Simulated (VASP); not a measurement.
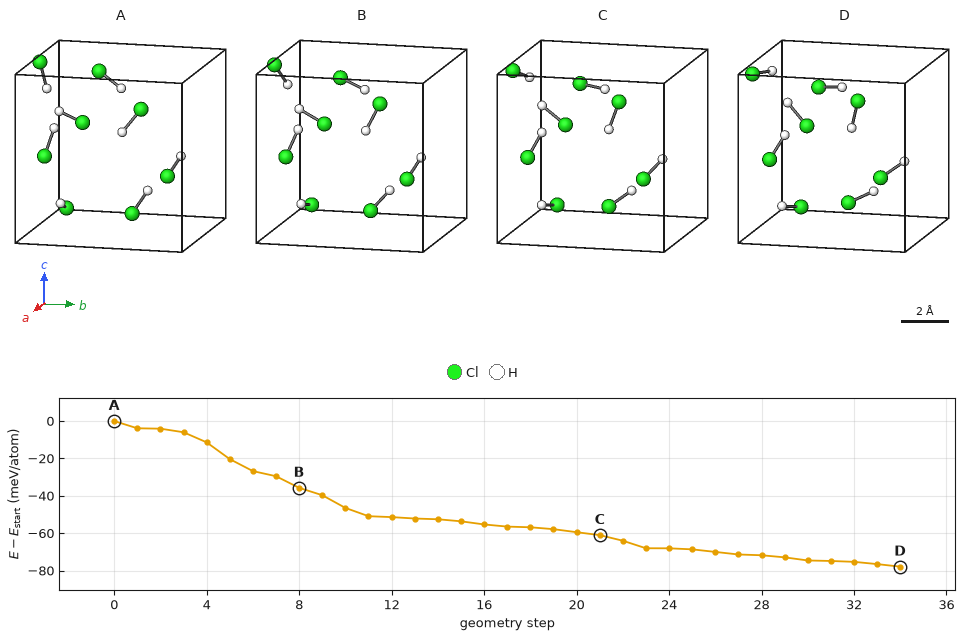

Frames of a relaxation of an amorphous cell of composition HCl, marked on the history of the run. Style: ball-and-stick. Shown: the cell of the calculation, slightly off an axis.

The run lets the atoms move in a fixed cell.

Theory: Kohn-Sham DFT of a periodic cell, PBE with D3(BJ), VASP PAW PBE potentials, recommended in VASP 6.6.1.

Input
```
SYSTEM = HCl
PREC = Accurate
ENCUT = 520
EDIFF = 1E-6
ISMEAR = -1
SIGMA = 0.05
LREAL = Auto
LASPH = .True.
NELM = 100
ALGO = Normal
ISIF = 2
LWAVE = .False.
LCHARG = .False.
GGA = PE
IVDW = 12
IBRION = 2
NSW = 35
EDIFFG = -0.3
```

Launched with:
```bash
cat potpaw_PBE.64/Cl/POTCAR potpaw_PBE.64/H/POTCAR > POTCAR
mpirun -np 1 vasp_gam > vasp.out
```

> Describe the path.

The relaxation stopped without meeting its thresholds, so the last structure isn't shown to be converged. The energy falls by 77.9 meV per atom in 34 geometry steps. The largest force component goes from 0.59 to 0.49 eV/Å. The largest moves, 0.78 Å, are those of Cl and H atoms. By element the largest moves are Cl 0.78 Å, H 0.78 Å. The lattice vectors keep their values. Near-neighbour distances that change, for instance: Cl–H 1.280 → 1.298 Å, Cl–H 1.280 → 1.274 Å. From step 0 to 8: a Cl atom moves most (0.42 Å), energy −35.7 meV per atom. From step 8 to 21: Cl and H atoms move most (0.32 Å), energy −25.3 meV per atom. From step 21 to 34: Cl and H atoms move most (0.30 Å), energy −16.9 meV per atom.

```json
{"step": "0", "E − E(0), meV/atom": "0.00", "largest force component, eV/Å": "0.5889"}
{"step": "1", "E − E(0), meV/atom": "-3.88", "largest force component, eV/Å": "0.6819"}
{"step": "2", "E − E(0), meV/atom": "-4.08", "largest force component, eV/Å": "0.7350"}
{"step": "3", "E − E(0), meV/atom": "-5.99", "largest force component, eV/Å": "0.7130"}
{"step": "4", "E − E(0), meV/atom": "-11.39", "largest force component, eV/Å": "0.6865"}
{"step": "5", "E − E(0), meV/atom": "-20.36", "largest force component, eV/Å": "0.7657"}
{"step": "6", "E − E(0), meV/atom": "-26.77", "largest force component, eV/Å": "1.7569"}
{"step": "7", "E − E(0), meV/atom": "-29.50", "largest force component, eV/Å": "1.7083"}
{"step": "8", "E − E(0), meV/atom": "-35.71", "largest force component, eV/Å": "1.6238"}
{"step": "9", "E − E(0), meV/atom": "-39.65", "largest force component, eV/Å": "1.6612"}
{"step": "10", "E − E(0), meV/atom": "-46.45", "largest force component, eV/Å": "1.1471"}
{"step": "11", "E − E(0), meV/atom": "-50.88", "largest force component, eV/Å": "0.2949"}
{"step": "13", "E − E(0), meV/atom": "-52.12", "largest force component, eV/Å": "0.4992"}
{"step": "14", "E − E(0), meV/atom": "-52.52", "largest force component, eV/Å": "0.4343"}
{"step": "15", "E − E(0), meV/atom": "-53.61", "largest force component, eV/Å": "0.3467"}
{"step": "16", "E − E(0), meV/atom": "-55.29", "largest force component, eV/Å": "0.3660"}
{"step": "18", "E − E(0), meV/atom": "-56.80", "largest force component, eV/Å": "1.0074"}
{"step": "19", "E − E(0), meV/atom": "-57.81", "largest force component, eV/Å": "1.0582"}
{"step": "20", "E − E(0), meV/atom": "-59.43", "largest force component, eV/Å": "1.1836"}
{"step": "21", "E − E(0), meV/atom": "-61.00", "largest force component, eV/Å": "1.5240"}
{"step": "23", "E − E(0), meV/atom": "-68.02", "largest force component, eV/Å": "0.2863"}
{"step": "24", "E − E(0), meV/atom": "-68.05", "largest force component, eV/Å": "0.3495"}
{"step": "25", "E − E(0), meV/atom": "-68.61", "largest force component, eV/Å": "0.3409"}
{"step": "26", "E − E(0), meV/atom": "-69.98", "largest force component, eV/Å": "0.3066"}
{"step": "28", "E − E(0), meV/atom": "-71.76", "largest force component, eV/Å": "0.5833"}
{"step": "29", "E − E(0), meV/atom": "-72.88", "largest force component, eV/Å": "0.5417"}
{"step": "30", "E − E(0), meV/atom": "-74.55", "largest force component, eV/Å": "0.5360"}
{"step": "31", "E − E(0), meV/atom": "-74.82", "largest force component, eV/Å": "1.1306"}
{"step": "33", "E − E(0), meV/atom": "-76.49", "largest force component, eV/Å": "0.6480"}
{"step": "34", "E − E(0), meV/atom": "-77.87", "largest force component, eV/Å": "0.4949"}
```

Limits of the set-up: the periodic images lie only 7.4 Å apart, so the values are limited by the cell's size.

Time and hardware: the PBE+D3(BJ) relaxation behind this (16 atoms in its input) lasted 14 min of wall time on one MPI rank of Intel Xeon Platinum 8488C (Sapphire Rapids). The host was shared with other jobs, which can slow a run.
